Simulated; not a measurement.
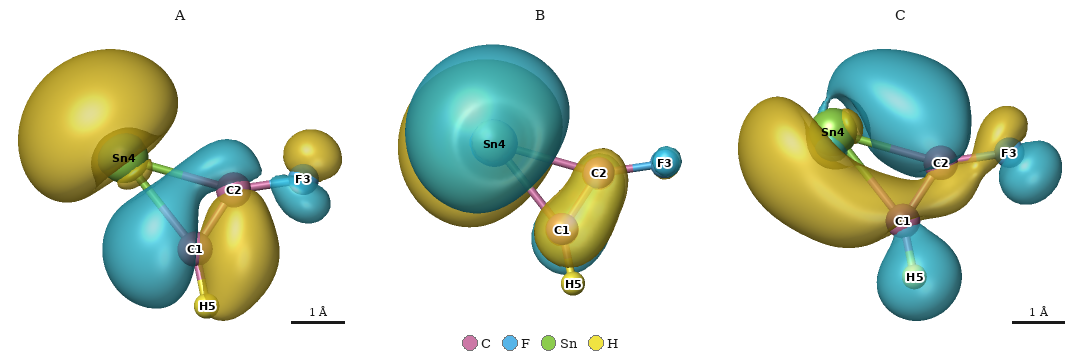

Figure 1: C₂HFSn. Three frontier orbitals at ±0.08 Å⁻³ᐟ² (yellow and cyan are the two phases), in no order.

Geometry: PBE-D3(BJ)/def2-SVP; core potentials replace the inner electrons of Sn.

The calculation used an electronic-structure code, isolated molecule in a Gaussian basis; Kohn-Sham density functional theory, functional PBE0.

```xyz
5

C    -0.1690    0.3672    0.5128
C     0.5778    0.3926   -0.6089
F     1.4716   -0.4723   -1.1028
Sn   -0.6002    2.2003   -0.5912
H    -0.2992   -0.3260    1.3611
```

Question: Order the three orbitals by energy and name them.

Answer: A is the HOMO−1 (−7.27 eV). Its weight (Hirshfeld) is mainly on Sn4 (about 50 %), C1 (about 35 %) and C2 (about 10 %); it is symmetric in the molecular plane (an in-plane orbital: σ, lone-pair or in-plane π type). C is the HOMO (−6.87 eV). By Hirshfeld shares it lies mainly on Sn4 (about 35 %), C2 (about 35 %), C1 (about 15 %) and F3 (about 10 %); it is symmetric in the molecular plane (an in-plane orbital: σ, lone-pair or in-plane π type). B is the LUMO (−2.31 eV). Its weight (Hirshfeld) is mainly on Sn4 (about 85 %) and C1 (about 10 %); it changes sign across the molecular plane (π type).

Question: What is the HOMO–LUMO gap?

Answer: 4.56 eV between the orbital energies.

Cost: the run behind this (5 atoms in its input) took 19 s on one thread of AMD EPYC (Zen 3). Launch command: `dft run input.yaml --threads 1 --pin off --max-ram 2610MiB --events-out events.jsonl --progress --plain --runs-dir runs`. The host was shared with other jobs. The program was a development build.
